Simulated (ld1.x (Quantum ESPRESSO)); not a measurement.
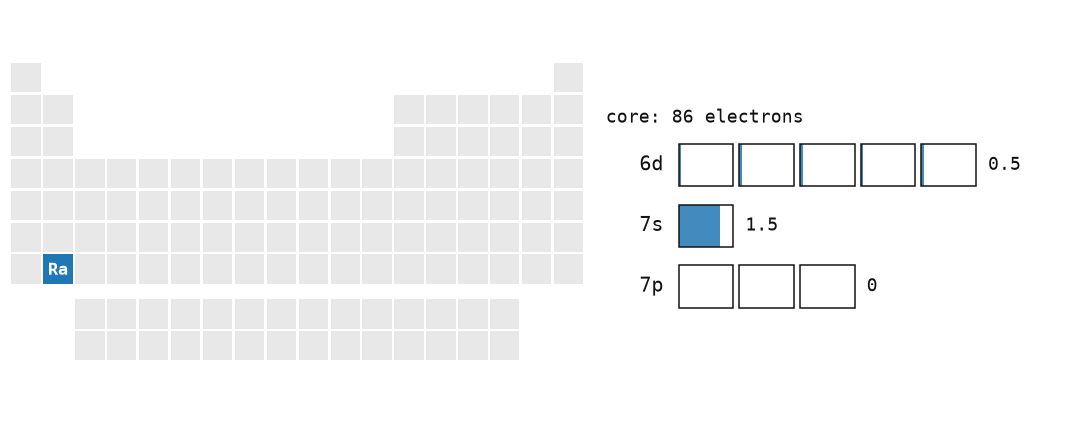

Figure 1. Left, the place of radium in the periodic table; right, the valence shells of the reference configuration: a box for each of the 2l + 1 orbitals, shaded by the share of the shell that is filled, with the electron count at the right.

# Pseudopotential generation: Ra (part 1 of 2)

Radium (Ra, Z = 88), core [Rn], reference valence 6d0.5 7s1.5 7p0, valence charge 2. Computed at this level: TM potential, PBE, scalar-relativistic, made with ld1.x (Quantum ESPRESSO) 7.5.

**Input file**
```
 &input
   title='Ra', zed=88., rel=1, dft='PBE', iswitch=3,
   config='[Rn] 6d0.5 7s1.5 7p0',
   nld=3, rlderiv=4.55, eminld=-2.0, emaxld=5.0, deld=0.02
 /
 &inputp
   pseudotype=2, tm=.true., lloc=0,
   nlcc=.true.,
   file_pseudopw='Ra.UPF', file_wfcaegen='ae.wfc', file_wfcncgen='nc.wfc', file_beta='beta', file_chi='chi'
 /
3
7P  2  1   0.00   0.00  3.40  3.40  0.0
6D  3  2   0.50   0.00  4.20  4.20  0.0
7S  1  0   1.50   0.00  3.60  3.60  0.0
 &test
   configts(1)='6d0.5 7s1.5 7p0'
 /
```

**Input of the test run**
```
 &input
   title='Ra', zed=88., rel=1, dft='PBE', iswitch=2,
   config='[Rn] 6d0.5 7s1.5 7p0'
 /
 &test
   file_pseudo='Ra.UPF', nconf=8,
   configts(1)='6d0.5 7s1.5 7p0',
   configts(2)='6d0 7s2 7p0',
   configts(3)='6d0 7s1 7p0',
   configts(4)='6d0 7s1.5 7p0',
   configts(5)='6d0 7s0 7p1',
   configts(6)='6d0 7s0 7p2',
   configts(7)='6d1 7s1 7p0',
   configts(8)='6d1 7s0 7p0'
 /
```

Launched with:
```bash
ld1.x < Ra.in > Ra.out
```

**Output**
```
     Program LD1 v.7.5
     --------------------------- All-electron run ----------------------------

     Ra
     scalar relativistic calculation

     atomic number is 88.00
     dft =PBE   lsd =0 sic =0 latt =0  beta=0.20 tr2=1.0E-14
     Exchange-correlation= PBE
                           (   1   4   3   4   0   0   0)
     mesh =1287 r(mesh) =  99.25211 a.u. xmin = -7.00 dx = 0.01250
     1 Ry =  13.60569312 eV, c = 137.03599908

     n l     nl                  e(Ry)          e(Ha)          e(eV)
     1 0     1S 1( 2.00)     -7661.7829     -3830.8915   -104243.8671
     2 0     2S 1( 2.00)     -1408.0264      -704.0132    -19157.1755
     2 1     2P 1( 6.00)     -1185.7529      -592.8764    -16132.9900
     3 0     3S 1( 2.00)      -349.2525      -174.6262     -4751.8217
     3 1     3P 1( 6.00)      -286.8412      -143.4206     -3902.6734
     4 0     4S 1( 2.00)       -85.6739       -42.8370     -1165.6528
     4 1     4P 1( 6.00)       -65.2637       -32.6319      -887.9579
     3 2     3D 1(10.00)      -229.1299      -114.5650     -3117.4717
     5 0     5S 1( 2.00)       -17.8016        -8.9008      -242.2030
     5 1     5P 1( 6.00)       -11.7134        -5.8567      -159.3686
     4 2     4D 1(10.00)       -43.5155       -21.7577      -592.0580
     6 0     6S 1( 2.00)        -2.5507        -1.2753       -34.7038
     5 2     5D 1(10.00)        -5.0674        -2.5337       -68.9459
     4 3     4F 1(14.00)       -20.0103       -10.0052      -272.2541
     6 1     6P 1( 6.00)        -1.2019        -0.6010       -16.3527
     6 2     6D 1( 0.50)        -0.0885        -0.0442        -1.2036
     7 0     7S 1( 1.50)        -0.2343        -0.1172        -3.1881
     7 1     7P 1( 0.00)        -0.0723        -0.0362        -0.9839

     final scf error:  6.2E-15 reached in  33 iterations

     Etot =  -49948.557130 Ry,  -24974.278565 Ha, -679584.740251 eV

     Ekin =   57794.553265 Ry,   28897.276633 Ha,  786334.955906 eV
     Encl = -125676.384132 Ry,  -62838.192066 Ha,-1709914.315314 eV
     Eh   =   18805.836376 Ry,    9402.918188 Ha,  255866.438658 eV
     Exc  =    -872.562639 Ry,    -436.281320 Ha,  -11871.819501 eV

     normalization and overlap integrals

     s(1S/1S) =  1.000000  <r> =   0.0145  <r2> =    0.0003  r(max) =   0.0087
     s(2S/2S) =  1.000000  <r> =   0.0612  <r2> =    0.0044  r(max) =   0.0516
     s(2P/2P) =  1.000000  <r> =   0.0564  <r2> =    0.0039  r(max) =   0.0438
     s(3S/3S) =  1.000000  <r> =   0.1578  <r2> =    0.0285  r(max) =   0.1455
     s(3P/3P) =  1.000000  <r> =   0.1611  <r2> =    0.0301  r(max) =   0.1474
     s(4S/4S) =  1.000000  <r> =   0.3438  <r2> =    0.1333  r(max) =   0.3239
     s(4P/4P) =  1.000000  <r> =   0.3687  <r2> =    0.1543  r(max) =   0.3448
     s(3D/3D) =  1.000000  <r> =   0.1463  <r2> =    0.0250  r(max) =   0.1207
     s(5S/5S) =  1.000000  <r> =   0.7314  <r2> =    0.5980  r(max) =   0.6857
     s(5P/5P) =  1.000000  <r> =   0.8256  <r2> =    0.7652  r(max) =   0.7673
     s(4D/4D) =  1.000000  <r> =   0.3842  <r2> =    0.1700  r(max) =   0.3491
     s(6S/6S) =  1.000000  <r> =   1.6750  <r2> =    3.1390  r(max) =   1.5260
     s(5D/5D) =  1.000000  <r> =   0.9957  <r2> =    1.1294  r(max) =   0.8804
     s(4F/4F) =  1.000000  <r> =   0.3877  <r2> =    0.1772  r(max) =   0.3081
     s(6P/6P) =  1.000000  <r> =   2.0995  <r2> =    4.9807  r(max) =   1.8407
     s(6D/6D) =  1.000000  <r> =   4.4159  <r2> =   23.9358  r(max) =   3.0730
     s(7S/7S) =  1.000000  <r> =   4.7850  <r2> =   25.9234  r(max) =   4.0966
     s(7P/7P) =  1.000000  <r> =   7.0965  <r2> =   57.6359  r(max) =   5.8865

     ------------------------ End of All-electron run ------------------------

     --------------------- Generating NC pseudopotential ---------------------

      Generating local pot.: lloc=0, matching radius rcloc =   3.6000

      Computing core charge for nlcc:

       r > 3.23 : true rho core
       r < 3.23 : rho core = a sin(br)/r    a=   0.67  b=   0.85

      Integrated core pseudo-charge :   3.19

      Wfc   7P  rcut= 3.396  Using Troullier-Martins method

      Wfc   6D  rcut= 4.148  Using Troullier-Martins method

     ------------------- End of pseudopotential generation -------------------

     --------------------------- All-electron run ----------------------------

     Ra
     scalar relativistic calculation

     atomic number is 88.00
     dft =PBE   lsd =0 sic =0 latt =0  beta=0.20 tr2=1.0E-14
     Exchange-correlation= PBE
                           (   1   4   3   4   0   0   0)
     mesh =1287 r(mesh) =  99.25211 a.u. xmin = -7.00 dx = 0.01250
     1 Ry =  13.60569312 eV, c = 137.03599908

     n l     nl                  e(Ry)          e(Ha)          e(eV)
     1 0     1S 1( 2.00)     -7661.7829     -3830.8915   -104243.8671
     2 0     2S 1( 2.00)     -1408.0264      -704.0132    -19157.1755
     2 1     2P 1( 6.00)     -1185.7529      -592.8764    -16132.9900
     3 0     3S 1( 2.00)      -349.2525      -174.6262     -4751.8217
     3 1     3P 1( 6.00)      -286.8412      -143.4206     -3902.6734
     4 0     4S 1( 2.00)       -85.6739       -42.8370     -1165.6528
     4 1     4P 1( 6.00)       -65.2637       -32.6319      -887.9579
     3 2     3D 1(10.00)      -229.1299      -114.5650     -3117.4717
     5 0     5S 1( 2.00)       -17.8016        -8.9008      -242.2030
     5 1     5P 1( 6.00)       -11.7134        -5.8567      -159.3686
     4 2     4D 1(10.00)       -43.5155       -21.7577      -592.0580
     6 0     6S 1( 2.00)        -2.5507        -1.2753       -34.7038
     5 2     5D 1(10.00)        -5.0674        -2.5337       -68.9459
     4 3     4F 1(14.00)       -20.0103       -10.0052      -272.2541
     6 1     6P 1( 6.00)        -1.2019        -0.6010       -16.3527
     6 2     6D 1( 0.50)        -0.0885        -0.0442        -1.2036
     7 0     7S 1( 1.50)        -0.2343        -0.1172        -3.1881
     7 1     7P 1( 0.00)        -0.0723        -0.0362        -0.9839

     final scf error:  6.2E-15 reached in  33 iterations

     Etot =  -49948.557130 Ry,  -24974.278565 Ha, -679584.740251 eV

     Ekin =   57794.553265 Ry,   28897.276633 Ha,  786334.955906 eV
     Encl = -125676.384132 Ry,  -62838.192066 Ha,-1709914.315314 eV
     Eh   =   18805.836376 Ry,    9402.918188 Ha,  255866.438658 eV
     Exc  =    -872.562639 Ry,    -436.281320 Ha,  -11871.819501 eV

     normalization and overlap integrals

     s(1S/1S) =  1.000000  <r> =   0.0145  <r2> =    0.0003  r(max) =   0.0087
     s(2S/2S) =  1.000000  <r> =   0.0612  <r2> =    0.0044  r(max) =   0.0516
     s(2P/2P) =  1.000000  <r> =   0.0564  <r2> =    0.0039  r(max) =   0.0438
     s(3S/3S) =  1.000000  <r> =   0.1578  <r2> =    0.0285  r(max) =   0.1455
     s(3P/3P) =  1.000000  <r> =   0.1611  <r2> =    0.0301  r(max) =   0.1474
     s(4S/4S) =  1.000000  <r> =   0.3438  <r2> =    0.1333  r(max) =   0.3239
     s(4P/4P) =  1.000000  <r> =   0.3687  <r2> =    0.1543  r(max) =   0.3448
     s(3D/3D) =  1.000000  <r> =   0.1463  <r2> =    0.0250  r(max) =   0.1207
     s(5S/5S) =  1.000000  <r> =   0.7314  <r2> =    0.5980  r(max) =   0.6857
     s(5P/5P) =  1.000000  <r> =   0.8256  <r2> =    0.7652  r(max) =   0.7673
     s(4D/4D) =  1.000000  <r> =   0.3842  <r2> =    0.1700  r(max) =   0.3491
     s(6S/6S) =  1.000000  <r> =   1.6750  <r2> =    3.1390  r(max) =   1.5260
     s(5D/5D) =  1.000000  <r> =   0.9957  <r2> =    1.1294  r(max) =   0.8804
     s(4F/4F) =  1.000000  <r> =   0.3877  <r2> =    0.1772  r(max) =   0.3081
     s(6P/6P) =  1.000000  <r> =   2.0995  <r2> =    4.9807  r(max) =   1.8407
     s(6D/6D) =  1.000000  <r> =   4.4159  <r2> =   23.9358  r(max) =   3.0730
     s(7S/7S) =  1.000000  <r> =   4.7850  <r2> =   25.9234  r(max) =   4.0966
     s(7P/7P) =  1.000000  <r> =   7.0965  <r2> =   57.6359  r(max) =   5.8865

     ------------------------ End of All-electron run ------------------------

     Computing logarithmic derivative in   4.55594
     Computing logarithmic derivative in   4.55594
     Computing the partial wave expansion
       no projector for channel:   0
     R is outside the sphere for l=    1 j= 0.00
     R is outside the sphere for l=    2 j= 0.00

     ---------------------- Testing the pseudopotential ----------------------

     Ra
     scalar relativistic calculation

     atomic number is 88.00   valence charge is  2.00
     dft =PBE   lsd =0 sic =0 latt =0  beta=0.20 tr2=1.0E-14
     mesh =1287 r(mesh) =  99.25211 xmin = -7.00 dx = 0.01250

     n l     nl             e AE (Ry)        e PS (Ry)    De AE-PS (Ry)
     3 2     6D   1( 0.50)       -0.08846       -0.08846       -0.00000
     1 0     7S   1( 1.50)       -0.23432       -0.23432        0.00000
     2 1     7P   1( 0.00)       -0.07231       -0.07231       -0.00000

     eps = 2.6E-15  iter =  9

     Etot =  -49948.557130 Ry,  -24974.278565 Ha, -679584.740251 eV
     Etotps =    -2.610054 Ry,      -1.305027 Ha,     -35.511588 eV

     Ekin =       0.539383 Ry,       0.269692 Ha,       7.338685 eV
     Encl =      -1.503658 Ry,      -0.751829 Ha,     -20.458306 eV
     Ehrt =       0.767499 Ry,       0.383750 Ha,      10.442358 eV
     Ecxc =      -2.152462 Ry,      -1.076231 Ha,     -29.285740 eV
     (Ecc =      -1.527621 Ry,      -0.763810 Ha,     -20.784340 eV)
     Epseu=      -0.260816 Ry,      -0.130408 Ha,      -3.548584 eV

     ---------------------- End of pseudopotential test ----------------------
```

**Output of the test run (extracts)**
```
     ---------------------- Testing the pseudopotential ----------------------

     Ra
     scalar relativistic calculation

     atomic number is 88.00   valence charge is  2.00
     dft =PBE   lsd =0 sic =0 latt =0  beta=0.20 tr2=1.0E-14
     mesh =1287 r(mesh) =  99.25211 xmin = -7.00 dx = 0.01250

     n l     nl             e AE (Ry)        e PS (Ry)    De AE-PS (Ry)
     3 2     6D   1( 0.50)       -0.08846       -0.08846       -0.00000
     1 0     7S   1( 1.50)       -0.23432       -0.23432        0.00000
     2 1     7P   1( 0.00)       -0.07231       -0.07231       -0.00000

     eps = 3.4E-15  iter =  9

     Etot =  -49948.557130 Ry,  -24974.278565 Ha, -679584.740251 eV
     Etotps =    -2.610054 Ry,      -1.305027 Ha,     -35.511588 eV

     Ekin =       0.539383 Ry,       0.269692 Ha,       7.338684 eV
     Encl =      -1.503658 Ry,      -0.751829 Ha,     -20.458306 eV
     Ehrt =       0.767499 Ry,       0.383750 Ha,      10.442358 eV
     Ecxc =      -2.152462 Ry,      -1.076231 Ha,     -29.285740 eV
     (Ecc =      -1.527621 Ry,      -0.763810 Ha,     -20.784340 eV)
     Epseu=      -0.260816 Ry,      -0.130408 Ha,      -3.548584 eV

     ---------------------- End of pseudopotential test ----------------------

     ---------------------- Testing the pseudopotential ----------------------

     Ra
     scalar relativistic calculation

     atomic number is 88.00   valence charge is  2.00
     dft =PBE   lsd =0 sic =0 latt =0  beta=0.20 tr2=1.0E-14
     mesh =1287 r(mesh) =  99.25211 xmin = -7.00 dx = 0.01250

     n l     nl             e AE (Ry)        e PS (Ry)    De AE-PS (Ry)
     3 2     6D   1( 0.00)       -0.09640       -0.09735        0.00095
     1 0     7S   1( 2.00)       -0.24118       -0.24139        0.00021
     2 1     7P   1( 0.00)       -0.07414       -0.07427        0.00013

     eps = 8.2E-15  iter =  8

     Etot =  -49948.629694 Ry,  -24974.314847 Ha, -679585.727526 eV
     Etotps =    -2.682555 Ry,      -1.341277 Ha,     -36.498019 eV
     dEtot_ae =      -0.072563 Ry
     dEtot_ps =      -0.072501 Ry,   Delta E=      -0.000062 Ry

     Ekin =       0.252556 Ry,       0.126278 Ha,       3.436202 eV
     Encl =      -1.567412 Ry,      -0.783706 Ha,     -21.325728 eV
     Ehrt =       0.760376 Ry,       0.380188 Ha,      10.345436 eV
     Ecxc =      -2.128075 Ry,      -1.064037 Ha,     -28.953929 eV
     (Ecc =      -1.527621 Ry,      -0.763810 Ha,     -20.784340 eV)

     ---------------------- End of pseudopotential test ----------------------

     ---------------------- Testing the pseudopotential ----------------------

     Ra
     scalar relativistic calculation

     atomic number is 88.00   valence charge is  2.00
     dft =PBE   lsd =0 sic =0 latt =0  beta=0.20 tr2=1.0E-14
     mesh =1287 r(mesh) =  99.25211 xmin = -7.00 dx = 0.01250

     n l     nl             e AE (Ry)        e PS (Ry)    De AE-PS (Ry)
     3 2     6D   1( 0.00)       -0.44988       -0.45498        0.00510  !
     1 0     7S   1( 1.00)       -0.56642       -0.56963        0.00322
     2 1     7P   1( 0.00)       -0.34223       -0.34460        0.00237

     eps = 1.8E-17  iter =  7

     Etot =  -49948.229465 Ry,  -24974.114732 Ha, -679580.282135 eV
     Etotps =    -2.280975 Ry,      -1.140487 Ha,     -31.034240 eV
     dEtot_ae =       0.327665 Ry
     dEtot_ps =       0.329079 Ry,   Delta E=      -0.001414 Ry

     Ekin =       0.157576 Ry,       0.078788 Ha,       2.143927 eV
     Encl =      -0.802284 Ry,      -0.401142 Ha,     -10.915635 eV
     Ehrt =       0.209876 Ry,       0.104938 Ha,       2.855506 eV
     Ecxc =      -1.846142 Ry,      -0.923071 Ha,     -25.118039 eV
     (Ecc =      -1.527621 Ry,      -0.763810 Ha,     -20.784340 eV)

     ---------------------- End of pseudopotential test ----------------------

     ---------------------- Testing the pseudopotential ----------------------

     Ra
     scalar relativistic calculation

     atomic number is 88.00   valence charge is  2.00
     dft =PBE   lsd =0 sic =0 latt =0  beta=0.20 tr2=1.0E-14
     mesh =1287 r(mesh) =  99.25211 xmin = -7.00 dx = 0.01250

     n l     nl             e AE (Ry)        e PS (Ry)    De AE-PS (Ry)
     3 2     6D   1( 0.00)       -0.26505       -0.26733        0.00228
     1 0     7S   1( 1.50)       -0.39858       -0.39964        0.00106
     2 1     7P   1( 0.00)       -0.20243       -0.20301        0.00058

     eps = 5.1E-15  iter =  7

     Etot =  -49948.470269 Ry,  -24974.235134 Ha, -679583.558436 eV
     Etotps =    -2.522816 Ry,      -1.261408 Ha,     -34.324656 eV
     dEtot_ae =       0.086862 Ry
     dEtot_ps =       0.087238 Ry,   Delta E=      -0.000376 Ry

     Ekin =       0.213718 Ry,       0.106859 Ha,       2.907787 eV
     Encl =      -1.194568 Ry,      -0.597284 Ha,     -16.252925 eV
     Ehrt =       0.450659 Ry,       0.225329 Ha,       6.131524 eV
     Ecxc =      -1.992625 Ry,      -0.996312 Ha,     -27.111042 eV
     (Ecc =      -1.527621 Ry,      -0.763810 Ha,     -20.784340 eV)

     ---------------------- End of pseudopotential test ----------------------

     ---------------------- Testing the pseudopotential ----------------------

     Ra
     scalar relativistic calculation

     atomic number is 88.00   valence charge is  2.00
     dft =PBE   lsd =0 sic =0 latt =0  beta=0.20 tr2=1.0E-14
     mesh =1287 r(mesh) =  99.25211 xmin = -7.00 dx = 0.01250

     n l     nl             e AE (Ry)        e PS (Ry)    De AE-PS (Ry)
     3 2     6D   1( 0.00)       -0.51430       -0.51894        0.00465
     1 0     7S   1( 0.00)       -0.61904       -0.62232        0.00329
     2 1     7P   1( 1.00)       -0.39418       -0.39550        0.00132

     eps = 7.3E-15  iter =  8

     Etot =  -49948.004637 Ry,  -24974.002319 Ha, -679577.223198 eV
     Etotps =    -2.054674 Ry,      -1.027337 Ha,     -27.955260 eV
     dEtot_ae =       0.552493 Ry
     dEtot_ps =       0.555380 Ry,   Delta E=      -0.002887 Ry

     Ekin =       0.486317 Ry,       0.243158 Ha,       6.616674 eV
     Encl =      -0.675210 Ry,      -0.337605 Ha,      -9.186705 eV
     Ehrt =       0.162999 Ry,       0.081500 Ha,       2.217718 eV
     Ecxc =      -1.749112 Ry,      -0.874556 Ha,     -23.797878 eV
     (Ecc =      -1.527621 Ry,      -0.763810 Ha,     -20.784340 eV)
     Epseu=      -0.279667 Ry,      -0.139834 Ha,      -3.805069 eV

     ---------------------- End of pseudopotential test ----------------------

     ---------------------- Testing the pseudopotential ----------------------

     Ra
     scalar relativistic calculation

     atomic number is 88.00   valence charge is  2.00
     dft =PBE   lsd =0 sic =0 latt =0  beta=0.20 tr2=1.0E-14
     mesh =1287 r(mesh) =  99.25211 xmin = -7.00 dx = 0.01250

     n l     nl             e AE (Ry)        e PS (Ry)    De AE-PS (Ry)
     3 2     6D   1( 0.00)       -0.21885       -0.22144        0.00259
     1 0     7S   1( 0.00)       -0.33993       -0.34165        0.00172
     2 1     7P   1( 2.00)       -0.15347       -0.15343       -0.00005

     eps = 3.7E-15  iter =  9

     Etot =  -49948.276131 Ry,  -24974.138065 Ha, -679580.917059 eV
     Etotps =    -2.326680 Ry,      -1.163340 Ha,     -31.656092 eV
     dEtot_ae =       0.280999 Ry
     dEtot_ps =       0.283374 Ry,   Delta E=      -0.002374 Ry

     Ekin =       0.726033 Ry,       0.363016 Ha,       9.878178 eV
     Encl =      -1.273361 Ry,      -0.636680 Ha,     -17.324952 eV
     Ehrt =       0.579001 Ry,       0.289501 Ha,       7.877716 eV
     Ecxc =      -1.953575 Ry,      -0.976788 Ha,     -26.579747 eV
     (Ecc =      -1.527621 Ry,      -0.763810 Ha,     -20.784340 eV)
     Epseu=      -0.404778 Ry,      -0.202389 Ha,      -5.507287 eV

     ---------------------- End of pseudopotential test ----------------------

     ---------------------- Testing the pseudopotential ----------------------

     Ra
     scalar relativistic calculation

     atomic number is 88.00   valence charge is  2.00
     dft =PBE   lsd =0 sic =0 latt =0  beta=0.20 tr2=1.0E-14
     mesh =1287 r(mesh) =  99.25211 xmin = -7.00 dx = 0.01250

     n l     nl             e AE (Ry)        e PS (Ry)    De AE-PS (Ry)
     3 2     6D   1( 1.00)       -0.08275       -0.08231       -0.00045
     1 0     7S   1( 1.00)       -0.22924       -0.22938        0.00013
     2 1     7P   1( 0.00)       -0.07170       -0.07183        0.00013

     eps = 1.0E-15  iter =  7

     Etot =  -49948.484125 Ry,  -24974.242063 Ha, -679583.746968 eV
     Etotps =    -2.536798 Ry,      -1.268399 Ha,     -34.514890 eV
     dEtot_ae =       0.073005 Ry
     dEtot_ps =       0.073256 Ry,   Delta E=      -0.000251 Ry

     Ekin =       0.803630 Ry,       0.401815 Ha,      10.933945 eV
     Encl =      -1.441449 Ry,      -0.720724 Ha,     -19.611909 eV
     Ehrt =       0.771774 Ry,       0.385887 Ha,      10.500525 eV
     Ecxc =      -2.173230 Ry,      -1.086615 Ha,     -29.568304 eV
     (Ecc =      -1.527621 Ry,      -0.763810 Ha,     -20.784340 eV)
     Epseu=      -0.497523 Ry,      -0.248762 Ha,      -6.769146 eV

     ---------------------- End of pseudopotential test ----------------------

     ---------------------- Testing the pseudopotential ----------------------

     Ra
     scalar relativistic calculation

     atomic number is 88.00   valence charge is  2.00
     dft =PBE   lsd =0 sic =0 latt =0  beta=0.20 tr2=1.0E-14
     mesh =1287 r(mesh) =  99.25211 xmin = -7.00 dx = 0.01250

     n l     nl             e AE (Ry)        e PS (Ry)    De AE-PS (Ry)
     3 2     6D   1( 1.00)       -0.40653       -0.40788        0.00135
     1 0     7S   1( 0.00)       -0.53072       -0.53242        0.00170
     2 1     7P   1( 0.00)       -0.31751       -0.31817        0.00066

     eps = 8.0E-15  iter =  6

     Etot =  -49948.109350 Ry,  -24974.054675 Ha, -679578.647888 eV
     Etotps =    -2.161358 Ry,      -1.080679 Ha,     -29.406767 eV
     dEtot_ae =       0.447780 Ry
     dEtot_ps =       0.448696 Ry,   Delta E=      -0.000916 Ry

     Ekin =       0.909546 Ry,       0.454773 Ha,      12.375010 eV
     Encl =      -0.655023 Ry,      -0.327511 Ha,      -8.912041 eV
     Ehrt =       0.245759 Ry,       0.122879 Ha,       3.343719 eV
     Ecxc =      -1.948132 Ry,      -0.974066 Ha,     -26.505686 eV
     (Ecc =      -1.527621 Ry,      -0.763810 Ha,     -20.784340 eV)
     Epseu=      -0.713508 Ry,      -0.356754 Ha,      -9.707769 eV

     ---------------------- End of pseudopotential test ----------------------
```

(Continued in part 2.) Outcome of the run: generated, with a ghost state.

Time and hardware: the calculation behind this took 1.6 s of wall time on one thread (processor not recorded).
